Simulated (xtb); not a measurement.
Energy and gradient calculation, with input and output: Ge2H3F

The run: energy and gradient calculation of Ge2H3F, multiplicity 3. Method and program: GFN2-xTB (xtb 6.7.1).

A bond length was changed on purpose from its optimised value.

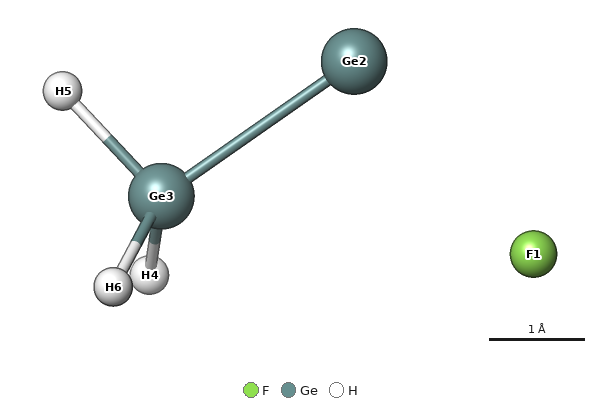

The structure as given in the input (ball-and-stick view, seen at a tilt; atoms are numbered from 1 in the order of the input). Sticks mark near contacts. Bond lengths as drawn: Ge–Ge 2.51 Å and Ge–H 1.52 to 1.54 Å.

## Input file (start.xyz)
```
6

F     -0.65461000    -2.81101100     1.85666400
Ge     1.22516000    -1.46993000     0.31080000
Ge    -0.13531000     0.55995000    -0.25933000
H     -1.38783000     0.43480000    -1.14079000
H      0.89698000     1.30442000    -1.09735000
H     -0.57100000     1.53472000     0.84530000
```

Run on 1 thread of Arm Neoverse N1, 98 GiB of memory available, shared host.

Command:
```bash
xtb start.xyz --json --grad -u 2 --gfn 2 > run.log
```

## What the program printed
```
* xtb version 6.7.1
   ID    Z sym.   atoms
    1    9 F      1
    2   32 Ge     2, 3
    3    1 H      4-6

           -------------------------------------------------
          |                Calculation Setup                |
           -------------------------------------------------

          program call               : xtb start.xyz --json --grad -u 2 --gfn 2
          coordinate file            : start.xyz
          omp threads                :                     1

molecular fragmentation (1/2 indicates fragments):
122222
# atoms in fragment 1/2:     1     5
 fragment masses (1/2) :       19.00      148.28
CMA distance (Bohr)    :   6.119
constraining FC (au)   :  0.0500

           -------------------------------------------------
          |                 G F N 2 - x T B                 |
           -------------------------------------------------

      * Hamiltonian:
        H0-scaling (s, p, d)           1.850000    2.230000    2.230000
        zeta-weighting                 0.500000
      * Dispersion:
        s8                             2.700000
        a1                             0.520000
        a2                             5.000000
        s9                             5.000000
      * Repulsion:
        kExp                           1.500000    1.000000
        rExp                           1.000000
      * Coulomb:
        alpha                          2.000000
        third order                    shell-resolved
        anisotropic                    true
        a3                             3.000000
        a5                             4.000000
        cn-shift                       1.200000
        cn-exp                         4.000000
        max-rad                        5.000000

          ...................................................
          :                      SETUP                      :
          :.................................................:
          :  # basis functions                  27          :
          :  # atomic orbitals                  25          :
          :  # shells                           11          :
          :  # electrons                        18          :
          :  max. iterations                   250          :
          :  Hamiltonian                  GFN2-xTB          :
          :  restarted?                      false          :
          :  GBSA solvation                  false          :
          :  PC potential                    false          :
          :  electronic temp.          300.0000000     K    :
          :  accuracy                    1.0000000          :
          :  -> integral cutoff          0.2500000E+02      :
          :  -> integral neglect         0.1000000E-07      :
          :  -> SCF convergence          0.1000000E-05 Eh   :
          :  -> wf. convergence          0.1000000E-03 e    :
          :  Broyden damping             0.4000000          :
          :  net charge                          0          :
          :  unpaired electrons                  2          :
          ...................................................

 iter      E             dE          RMSdq      gap      omega  full diag
   1     -6.1847078 -0.618471E+01  0.157E+01    0.41       0.0  T
   2     -6.8676224 -0.682915E+00  0.258E+01    0.28       1.0  T
   3     -9.7324121 -0.286479E+01  0.130E+01    0.15       1.0  T
   4     -9.7118008  0.206113E-01  0.127E+01    0.29       1.0  T
   5     -9.7150751 -0.327429E-02  0.127E+01    0.29       1.0  T
   6     -9.8650154 -0.149940E+00  0.643E+00    0.41       1.0  T
   7     -9.9647046 -0.996892E-01  0.499E+00    0.39       1.0  T
   8     -9.9493488  0.153558E-01  0.677E+00    0.35       1.0  T
   9     -9.9461934  0.315538E-02  0.641E+00    0.36       1.0  T
  10     -7.0134547  0.293274E+01  0.214E+01    0.48       1.0  T
  11     -9.6390188 -0.262556E+01  0.105E+01    0.68       1.0  T
  12     -9.6115611  0.274577E-01  0.107E+01    0.69       1.0  T
  13     -9.7454630 -0.133902E+00  0.935E+00    0.63       1.0  T
  14     -9.8081064 -0.626434E-01  0.852E+00    0.59       1.0  T
  15     -9.8173702 -0.926379E-02  0.843E+00    0.59       1.0  T
  16     -9.8845080 -0.671378E-01  0.706E+00    0.53       1.0  T
  17    -10.0072555 -0.122747E+00  0.376E+00    0.45       1.0  T
  18    -10.0041878  0.306764E-02  0.280E+00    0.44       1.0  T
  19     -9.9620367  0.421511E-01  0.578E+00    0.50       1.0  T
  20     -9.9406358  0.214009E-01  0.645E+00    0.50       1.0  T
  21     -9.9229063  0.177295E-01  0.647E+00    0.50       1.0  T
  22     -9.9604617 -0.375555E-01  0.520E+00    0.50       1.0  T
  23     -9.9445818  0.158799E-01  0.550E+00    0.50       1.0  T
  24     -9.9553428 -0.107609E-01  0.515E+00    0.50       1.0  T
  25     -9.9526825  0.266028E-02  0.509E+00    0.50       1.0  T
  26    -10.0053164 -0.526340E-01  0.324E+00    0.49       1.0  T
  27    -10.0094727 -0.415627E-02  0.305E+00    0.49       1.0  T
  28    -10.0303705 -0.208978E-01  0.243E+00    0.49       1.0  T
  29    -10.0391567 -0.878614E-02  0.217E+00    0.49       1.0  T
  30    -10.0431631 -0.400641E-02  0.218E+00    0.49       1.0  T
  31    -10.0425816  0.581487E-03  0.235E+00    0.49       1.0  T
  32    -10.0379433  0.463831E-02  0.403E+00    0.48       1.0  T
  33    -10.0339566  0.398671E-02  0.443E+00    0.48       1.0  T
  34    -10.0357820 -0.182546E-02  0.434E+00    0.48       1.0  T
  35    -10.0392518 -0.346980E-02  0.400E+00    0.49       1.0  T
  36    -10.0399587 -0.706846E-03  0.373E+00    0.49       1.0  T
  37    -10.0387421  0.121659E-02  0.275E+00    0.48       1.0  T
  38    -10.0439745 -0.523237E-02  0.114E+00    0.48       1.0  T
  39    -10.0457017 -0.172724E-02  0.602E-01    0.48       1.0  T
  40    -10.0458162 -0.114515E-03  0.513E-01    0.48       1.0  T
  41    -10.0432069  0.260937E-02  0.947E-01    0.48       1.0  T
  42    -10.0444195 -0.121261E-02  0.709E-01    0.48       1.0  T
  43    -10.0444680 -0.485604E-04  0.658E-01    0.48       1.0  T
  44    -10.0453259 -0.857841E-03  0.435E-01    0.48       1.0  T
  45    -10.0451686  0.157246E-03  0.471E-01    0.48       1.0  T
  46    -10.0456347 -0.466110E-03  0.295E-01    0.48       1.0  T
  47    -10.0457598 -0.125056E-03  0.194E-01    0.48       1.0  T
  48    -10.0458130 -0.532114E-04  0.113E-01    0.48       1.0  T
  49    -10.0458191 -0.611507E-05  0.840E-02    0.48       1.0  T
  50    -10.0458207 -0.159598E-05  0.569E-02    0.48       1.0  T
  51    -10.0458226 -0.184090E-05  0.211E-02    0.48       1.9  T
  52    -10.0458228 -0.223893E-06  0.499E-03    0.48       8.2  T
  53    -10.0458227  0.328891E-07  0.377E-03    0.48      10.8  T
  54    -10.0458228 -0.554198E-07  0.993E-04    0.48      41.1  T
  55    -10.0458228  0.127140E-08  0.105E-03    0.48      39.0  T
  56    -10.0458228 -0.165701E-08  0.534E-04    0.48      76.5  T

   *** convergence criteria satisfied after 56 iterations ***

         #    Occupation            Energy/Eh            Energy/eV
      -------------------------------------------------------------
         1        2.0000           -0.6895410             -18.7634
       ...           ...                  ...                  ...
         4        2.0000           -0.4668570             -12.7038
         5        2.0000           -0.4605178             -12.5313
         6        1.9999           -0.4030362             -10.9672
         7        1.9784           -0.3980085             -10.8304
         8        1.9587           -0.3973716             -10.8130
         9        1.0630           -0.3918206             -10.6620
        10        0.9999           -0.3141819              -8.5493 (HOMO)
        11        0.0001           -0.2964912              -8.0679 (LUMO)
        12                         -0.1948458              -5.3020
        13                         -0.1555508              -4.2328
        14                         -0.1394043              -3.7934
        15                         -0.0695235              -1.8918
       ...                                ...                  ...
        25                          1.1407484              31.0413
      -------------------------------------------------------------
                  HL-Gap            0.0176907 Eh            0.4814 eV
             Fermi-level           -0.3498607 Eh           -9.5202 eV

 transition dipole moment (au) for excitation:           9          10
     X       Y       Z
   0.0286   0.0377   0.0678  total (au/Debye):    0.083   0.210
 dE (eV)             :    2.113
 oscillator strength :  0.50090E-03

 SCC (total)                   0 d,  0 h,  0 min,  0.016 sec
 SCC setup                      ...        0 min,  0.000 sec (  0.521%)
 Dispersion                     ...        0 min,  0.000 sec (  0.167%)
 classical contributions        ...        0 min,  0.000 sec (  0.036%)
 integral evaluation            ...        0 min,  0.001 sec (  4.367%)
 iterations                     ...        0 min,  0.013 sec ( 80.055%)
 molecular gradient             ...        0 min,  0.001 sec (  6.977%)
 printout                       ...        0 min,  0.001 sec (  7.785%)

         :::::::::::::::::::::::::::::::::::::::::::::::::::::
         ::                     SUMMARY                     ::
         :::::::::::::::::::::::::::::::::::::::::::::::::::::
         :: total energy             -10.029980206635 Eh    ::
         :: gradient norm              0.053393195522 Eh/a0 ::
         :: HOMO-LUMO gap              0.481388181337 eV    ::
         ::.................................................::
         :: SCC energy               -10.045821483037 Eh    ::
         :: -> isotropic ES            0.022466434077 Eh    ::
         :: -> anisotropic ES          0.001133533042 Eh    ::
         :: -> anisotropic XC          0.001258770048 Eh    ::
         :: -> dispersion             -0.002849261287 Eh    ::
         :: repulsion energy           0.015841276402 Eh    ::
         :: add. restraining           0.000000000000 Eh    ::
         :: total charge               0.000000000000 e     ::
         :::::::::::::::::::::::::::::::::::::::::::::::::::::

           -------------------------------------------------
          |                Property Printout                |
           -------------------------------------------------

    * Orbital Energies and Occupations

         #    Occupation            Energy/Eh            Energy/eV
      -------------------------------------------------------------
         1        2.0000           -0.6895410             -18.7634
         2        2.0000           -0.6620687             -18.0158
         3        2.0000           -0.6345551             -17.2671
         4        2.0000           -0.4668570             -12.7038
         5        2.0000           -0.4605178             -12.5313
         6        1.9999           -0.4030362             -10.9672
         7        1.9784           -0.3980085             -10.8304
         8        1.9587           -0.3973716             -10.8130
         9        1.0630           -0.3918206             -10.6620
        10        0.9999           -0.3141819              -8.5493 (HOMO)
        11        0.0001           -0.2964912              -8.0679 (LUMO)
        12                         -0.1948458              -5.3020
        13                         -0.1555508              -4.2328
        14                         -0.1394043              -3.7934
        15                         -0.0695235              -1.8918
        16                         -0.0623092              -1.6955
        17                         -0.0126774              -0.3450
        18                         -0.0094390              -0.2568
        19                          0.0212890               0.5793
        20                          0.1473258               4.0089
        21                          0.2285429               6.2190
       ...                                ...                  ...
        25                          1.1407484              31.0413
      -------------------------------------------------------------
                  HL-Gap            0.0176907 Eh            0.4814 eV
             Fermi-level           -0.3498607 Eh           -9.5202 eV

     #   Z          covCN         q      C6AA      α(0)
     1   9          0.011    -0.422    14.273     4.400
     2  32          0.920     0.312   278.922    35.719
     3  32          3.697     0.110   169.677    23.389
     4   1          0.928     0.010     2.891     2.659
     5   1          0.932    -0.020     3.424     2.893
     6   1          0.928     0.010     2.887     2.657

 Mol. C6AA /au·bohr⁶  :       1461.216982
 Mol. C8AA /au·bohr⁸  :     100094.920006
 Mol. α(0) /au        :         71.717631

Wiberg/Mayer (AO) data.
largest (>0.10) Wiberg bond orders for each atom

 ---------------------------------------------------------------------------
     #   Z sym  total        # sym  WBO       # sym  WBO       # sym  WBO
 ---------------------------------------------------------------------------
     1   9      0.779 --     2      0.580     3      0.166
     2  32      1.531 --     3      0.748     1      0.580
     3  32      3.337 --     5      0.810     6      0.806     4      0.806
                             2      0.748     1      0.166
     4   1      0.993 --     3      0.806
     5   1      0.967 --     3      0.810
     6   1      0.993 --     3      0.806
 ---------------------------------------------------------------------------

Topologies differ in total number of bonds
Writing topology from bond orders to xtbtopo.mol

molecular dipole:
                 x           y           z       tot (Debye)
 q only:        1.147       1.481      -1.317
   full:        1.517       1.440      -1.449       6.468
molecular quadrupole (traceless):
                xx          xy          yy          xz          yz          zz
 q only:        8.306      -7.426      -7.405       3.570      11.158      -0.901
  q+dip:       10.622      -8.230      -9.194       3.053      12.504      -1.428
   full:       10.864      -8.143      -9.348       2.816      12.447      -1.516

           -------------------------------------------------
          | TOTAL ENERGY              -10.029980206635 Eh   |
          | GRADIENT NORM               0.053393195522 Eh/α |
          | HOMO-LUMO GAP               0.481388181337 eV   |
           -------------------------------------------------

------------------------------------------------------------------------
------------------------------------------------------------------------
 total:
 *  cpu-time:     0 d,  0 h,  0 min,  0.026 sec
 * ratio c/w:     0.999 speedup
 SCF:
 *  cpu-time:     0 d,  0 h,  0 min,  0.016 sec
 * ratio c/w:     0.999 speedup
```

## Standard error
```
normal termination of xtb
```

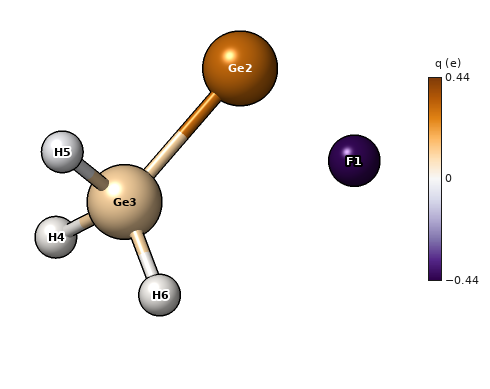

Mulliken charges, as the colour of each atom (ball-and-stick view, seen at a tilt; atoms are numbered from 1 in the order of the input). By element: F −0.42, Ge +0.11 to +0.31 and H −0.02 to +0.01 e.

## Key numbers

```tsv
quantity	value
outcome	converged
electrons treated	18
total energy	−10.029980 hartree
dispersion energy	−0.002849 hartree
basis functions	27
largest force	1.935 eV/Å
dipole moment	6.47 D
peak memory	0.071 GiB
```
